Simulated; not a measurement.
# TiB: a trial structure relaxed, part 2 of 2

Aim: relax a trial structure of TiB and see where it ends.

DFT PBE, scalar-relativistic, plane waves, PAW. Earlier steps stand in the parts before.

## 4. Spin check on a coarse mesh

Input file input.yaml:

```yaml
crystal:
  lattice:
    - [3.0045187609, 0.0, 0.0]
    - [0.0, 3.0045187609, 0.0]
    - [0.0, 0.0, 4.8558270638]
  atoms:
    - { symbol: Ti, position: [0.5, 0.5, 0.0], spin: 1.0 }
    - { symbol: Ti, position: [0.5, 0.5, 0.5], spin: 1.0 }
    - { symbol: B, position: [0.0, 0.0, 0.8166789512] }
    - { symbol: B, position: [0.0, 0.0, 0.1833210488] }
basis:
  ecutwfc: 420
kpoints:
  mp_grid: { grid: [6, 6, 4] }
hamiltonian:
  xc: pbe
scf:
  occupations: { method: gaussian, width: 0.1 }
  lower_state_search: "off"
output:
  forces: true
  stress: true
  eigenvalues: true
  populations: true
magnetization:
  spin_polarized: true
```

On the command line:

```
dft run input.yaml --threads 1 --pin off --max-ram 2560MiB --backend cpu --events-out ev --progress --plain --runs-dir out
```

Output, shortened:

```text
[...]
SCF converged after 16 iterations
Magnetization: -0.0000 μB (15.0000 up, 15.0000 down)
Absolute magnetization: 0.0000 μB (∫|ρ↑−ρ↓|, with the PAW one-centre terms)
Spin contamination: 0.0000 ħ² per cell (⟨S²⟩ above its minimum at these occupations)
Per-site moments (μB) at R_I (Å): [(-2.1905577780199804e-6, 0.9501817809832923), (9.330910254831647e-7, 1.00151433190875), (2.5110983633456543e-7, 0.7343946308549735), (2.5110983632974327e-7, 0.7343946308549735)]
Free energy (F): -5311.985732 eV
[...]
E sigma→0 (E₀):  -5311.981453 eV
Entropy (-TS):   -0.008559 eV (-2.140 meV/atom)
Fermi energy:    14.003416 eV
[...]
--- Forces (eV/Å), atoms counted from 1 ---
  atom   1  Ti     0.00000000    -0.00000000     0.00000000
  atom   2  Ti     0.00000000     0.00000000     0.00000000
  atom   3  B      0.00000000     0.00000000    -0.00000329
  atom   4  B      0.00000000     0.00000000     0.00000329
[...]
--- Stress (GPa, compression-positive) ---
        0.093686       0.000000       0.000000
        0.000000       0.093686       0.000000
        0.000000       0.000000       0.113027
  P = ⅓ Tr σ = 0.1001 GPa (1.001 kbar)
--- Band table (eV; the first three rows and the last of 60) ---
  k-point 0 ↑: bands = ["-42.8896", "-42.0765", "-19.6140", "-19.1022", "-19.1022", "-18.2917", "-18.2917", "-17.8987", "2.9063", "8.4505", "9.0321", "12.3283", "12.4899", "13.1765", "13.1765", "14.1087", "15.2153", "15.2153", "16.0926", "16.7682"]
[...]
--- Löwdin populations: 4 sites ---
  site symbol       q [e]    m [muB]
     0     Ti     11.3561    -0.0000
     1     Ti     11.2828     0.0000
     2      B      3.6379     0.0000
     3      B      3.6379     0.0000
  spilling = 0.002842 (of n_electrons = 30.000000)
```

Run time: 24 s. Hardware: 1 thread of Intel Xeon at 2.50GHz (Skylake/Cascade Lake), shared host; peak memory 0.36 GiB.

Per atom:

```tsv
atom	Löwdin electrons
Ti1	11.36
Ti2	11.28
B3	3.64
B4	3.64
```

The same cell is solved with trial moments on Ti. The largest site moment that stays is 0.00 μB and the cell's total 0.00 μB. The workflow keeps spin only above 0.25 μB on a site, so the next run goes without spin.

## 5. Final relaxation

The end of the coarse run is made exact in the group found at a tolerance of 0.06 Å and reduced to its primitive cell.

Input file input.yaml:

```yaml
crystal:
  lattice:
    - [3.0045187609, 0.0, 0.0]
    - [0.0, 3.0045187609, 0.0]
    - [0.0, 0.0, 4.8558270638]
  atoms:
    - { symbol: Ti, position: [0.5, 0.5, 0.0] }
    - { symbol: Ti, position: [0.5, 0.5, 0.5] }
    - { symbol: B, position: [0.0, 0.0, 0.8166789512] }
    - { symbol: B, position: [0.0, 0.0, 0.1833210488] }
basis:
  ecutwfc: 420
kpoints:
  mp_grid: { grid: [16, 16, 10] }
hamiltonian:
  xc: pbe
scf:
  occupations: { method: gaussian, width: 0.1 }
output:
  forces: true
  stress: true
  eigenvalues: true
  write_density: true
  write_potential: true
  elf: true
  volumetric_format: npy
relax:
  adjacent_minimum: "off"
  f_tol: 0.01
  max_steps: 80
  cell: { stress_tol: 0.05 }
```

On the command line:

```
dft run input.yaml --threads 1 --pin off --max-ram 2560MiB --backend cpu --events-out ev --progress --plain --runs-dir out
```

Output, shortened:

```text
Warning: RAYON_NUM_THREADS=1 ignored (pool sized by the plan → 1); use --threads N
[...]
Pseudopotentials: kind: paw
Pseudopotential: Ti, paw, valence charge 12, recommended cutoff 420 eV (normal), Ti.paw
Pseudopotential: B, paw, valence charge 3, recommended cutoff 420 eV (normal), B.paw
Functional definition: PBE
[...]
Crystal: 4 atoms, lattice volume = 43.834 Å³
Basis set: ecut = 420 eV, 825 PW (Γ), exchange–correlation on 48×48×72 points (8 copies of the dense FFT grid, shifted against one another)
Bands: 19, of which v1, the nominal top of the filled ones, is band 15 counted from 1 (14 counted from 0)
Symmetry: 16 space group operations
Space group: P4/mmm (ITA 123), of the structure as read, at distance tolerance 3.5e-5 Å
k-points: 270 of 2560
[...]
SCF iter   1: F=—  HF=-5311.996605 eV  |F-HF|=—  |Δ(HF+E_count)|=         —  Δρ=1.77e-2  dr2=2.16e-1  ethr=1.77e-3  ⟨swp⟩=4.2  Hψ=20353  notcnv=0
[...]
        0.000000       0.000000      -0.003934
  P = ⅓ Tr σ = 0.0001 GPa (0.001 kbar)
--- Band table (eV; the first three rows and the last of 270) ---
  k-point 0: bands = ["-42.9308", "-42.1478", "-19.6354", "-19.1450", "-19.1450", "-18.3598", "-18.3598", "-17.9804", "2.8737", "8.4037", "8.9452", "12.2929", "12.4584", "13.1523", "13.1523", "14.0377", "15.2042", "15.2042", "16.0588"]
[...]
--- Relaxed structure (4 steps of the walk, 4 accepted, 1 SCFs on fresh bases) ---
  F+E_penalty+E_count = -5311.95617047 eV   max|allowed force component| = 2.215e-3 eV/Å   (the final SCF, on the basis selected at the relaxed cell)
  cell:  # Å, volume = 43.9660 Å³
    - [3.0023188883951466, 0.0, 0.0]
    - [0.0, 3.0023188883951466, 0.0]
    - [0.0, 0.0, 4.877564628719798]
  atoms:
    - { symbol: Ti, position: [0.5, 0.5, 1.1163929009830159e-20] }
    - { symbol: Ti, position: [0.5, 0.5, 0.49999999999999994] }
    - { symbol: B, position: [2.2913095951274902e-35, -4.851402540695105e-36, 0.8163292100637926] }
    - { symbol: B, position: [3.4932054503706644e-35, -8.450830232178569e-37, 0.18367078993620728] }
```

Wall time 3.7 min (1 thread of Intel Xeon at 2.50GHz (Skylake/Cascade Lake), shared host); peak memory 0.53 GiB.

Step by step:

| step | energy from step 1 (eV/cell) | largest force component (eV/Å) | pressure (GPa) | volume (Å³) |
| --- | --- | --- | --- | --- |
| 1 | 0.0000 | 0.0708 | 0.63 | 43.83 |
| 2 | -0.0009 | 0.0485 | 0.23 | 43.94 |
| 3 | -0.0011 | 0.0156 | 0.03 | 43.97 |
| 4 | -0.0011 | 0.0024 | 0.00 | 43.97 |
| 5 | -0.0012 | 0.0022 | 0.00 | 43.97 |

Step 1 is the start. Step 5 repeats the geometry before it on a plane-wave basis chosen anew for that cell, so its energy need not be comparable with the rows above.

|  | before | after | change |
| --- | --- | --- | --- |
| a (Å) | 3.005 | 3.002 | -0.1 % |
| b (Å) | 3.005 | 3.002 | -0.1 % |
| c (Å) | 4.856 | 4.878 | +0.4 % |
| volume (Å³/atom) | 10.96 | 10.99 | +0.3 % |
| shortest distance (Å) | 1.780 | 1.792 | +0.6 % |
| space group (0.01 Å) | P4/mmm | P4/mmm | same |

The run keeps the 16 symmetry operations of the start, so it could not have lowered the symmetry.

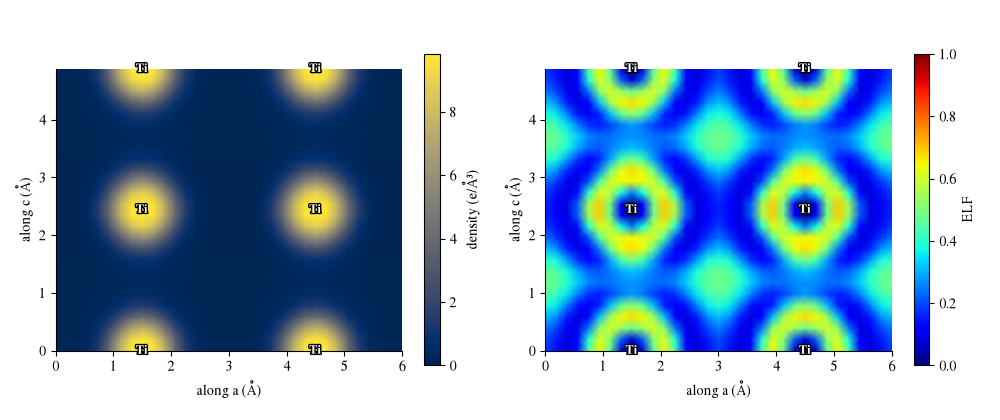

Density (left) and ELF (right) in a lattice plane of the grid's cell (edges 3.00 and 4.88 Å, at 0.500 of the third edge), which holds Ti. Only atoms in the plane are labelled. Both are smooth fields of the valence electrons: close to the nuclei they are not physical.

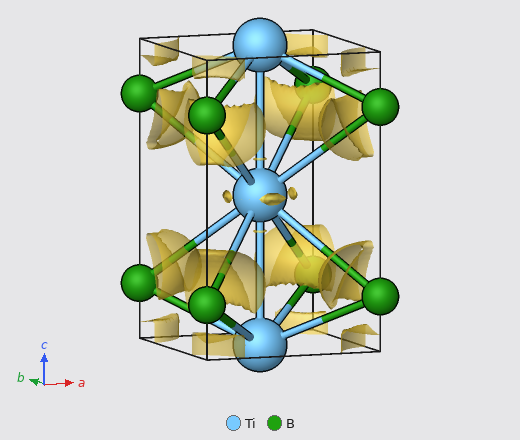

Surface of ELF = 0.69, drawn in one cell.

Maxima of ELF outside the ion cores: 0.80 on the B–B line, 0.9 Å from B; 0.75 beside B, off the lines to its neighbours, 0.8 Å from B.

## 6. Changed: ecutwfc 44.1 Ry

Input file input.yaml:

```yaml
crystal:
  lattice:
    - [3.0023188884, 0.0, 0.0]
    - [0.0, 3.0023188884, 0.0]
    - [0.0, 0.0, 4.8775646287]
  atoms:
    - { symbol: Ti, position: [0.5, 0.5, 0.0] }
    - { symbol: Ti, position: [0.5, 0.5, 0.5] }
    - { symbol: B, position: [0.0, 0.0, 0.8163292101] }
    - { symbol: B, position: [0.0, 0.0, 0.1836707899] }
basis:
  ecutwfc: "44.1 Ry"
kpoints:
  mp_grid: { grid: [16, 16, 10] }
hamiltonian:
  xc: pbe
scf:
  occupations: { method: gaussian, width: 0.1 }
output:
  forces: true
  eigenvalues: true
  stress: true
```

On the command line:

```
dft run input.yaml --threads 1 --pin off --max-ram 2560MiB --backend cpu --events-out ev --progress --plain --runs-dir out
```

Output, shortened:

```text
Warning: RAYON_NUM_THREADS=1 ignored (pool sized by the plan → 1); use --threads N
[...]
Pseudopotentials: kind: paw
Pseudopotential: Ti, paw, valence charge 12, recommended cutoff 420 eV (normal), Ti.paw
Pseudopotential: B, paw, valence charge 3, recommended cutoff 420 eV (normal), B.paw
Functional definition: PBE
[...]
Crystal: 4 atoms, lattice volume = 43.966 Å³
Basis set: ecut = 600.0110667240353 eV, 1487 PW (Γ), exchange–correlation on 48×48×80 points (8 copies of the dense FFT grid, shifted against one another)
Bands: 19, of which v1, the nominal top of the filled ones, is band 15 counted from 1 (14 counted from 0)
Symmetry: 16 space group operations
Space group: P4/mmm (ITA 123), of the structure as read, at distance tolerance 3.5e-5 Å
k-points: 270 of 2560
[...]
SCF converged after 7 iterations
Free energy (F): -5311.962439 eV
[...]
E sigma→0 (E₀):  -5311.957986 eV
Entropy (-TS):   -0.008904 eV (-2.226 meV/atom)
Fermi energy:    13.995825 eV
[...]
--- Forces (eV/Å), atoms counted from 1 ---
  atom   1  Ti    -0.00000000    -0.00000000    -0.00000000
  atom   2  Ti     0.00000000    -0.00000000    -0.00000000
  atom   3  B     -0.00000000     0.00000000    -0.00143938
  atom   4  B      0.00000000     0.00000000     0.00143938
[...]
--- Stress (GPa, compression-positive) ---
       -0.014204       0.000000      -0.000000
        0.000000      -0.014204      -0.000000
       -0.000000      -0.000000      -0.037772
  P = ⅓ Tr σ = -0.0221 GPa (-0.221 kbar)
--- Band table (eV; the first three rows and the last of 270) ---
  k-point 0: bands = ["-42.9320", "-42.1491", "-19.6363", "-19.1459", "-19.1459", "-18.3608", "-18.3608", "-17.9815", "2.8733", "8.4030", "8.9446", "12.2926", "12.4581", "13.1518", "13.1518", "14.0372", "15.2032", "15.2032", "16.0581"]
[...]
```

Wall time 53 s (1 thread of Intel Xeon at 2.50GHz (Skylake/Cascade Lake), shared host); peak memory 0.58 GiB.

```tsv
run	ending	energy change	pressure (GPa)	gap (eV)	force (eV/Å)	cycles	time
step 5	converged	0	0.0	0.00	0.00	-	3.7 min
variant	converged	-1.6 meV/atom	0.0	0.00	0.00	7	53 s
```

Changing the cutoff moves the energy by -1.6 meV/atom. More plane waves (600.011 against 420 eV) lower the energy, so the reference carries about that much basis error.

## 7. What came out

What follows sums up all 2 parts. Changes of volume or cell count from the first structure of part 1.

| quantity | value |
| --- | --- |
| symmetry at the end (tolerance 0.05 Å) | space group P4/mmm (No. 123) |
| conventional cell | a = 3.002 Å, b = 3.002 Å, c = 4.878 Å, α = 90.00°, β = 90.00°, γ = 90.00° |
| volume | 10.99 Å³/atom |
| energy over the elements | -0.20 eV/atom |
| gap on the mesh | none (metal) |

What this shows: The space group P4/mmm (No. 123) is kept, and the volume per atom grows by 0.7 % from the first guess. A negative formation energy is needed for stability but isn't enough; other structures and compounds were not set against it here. No finished test with a distortion of lower symmetry is shown, so the end may be a saddle point. Other magnetic orders were not searched.
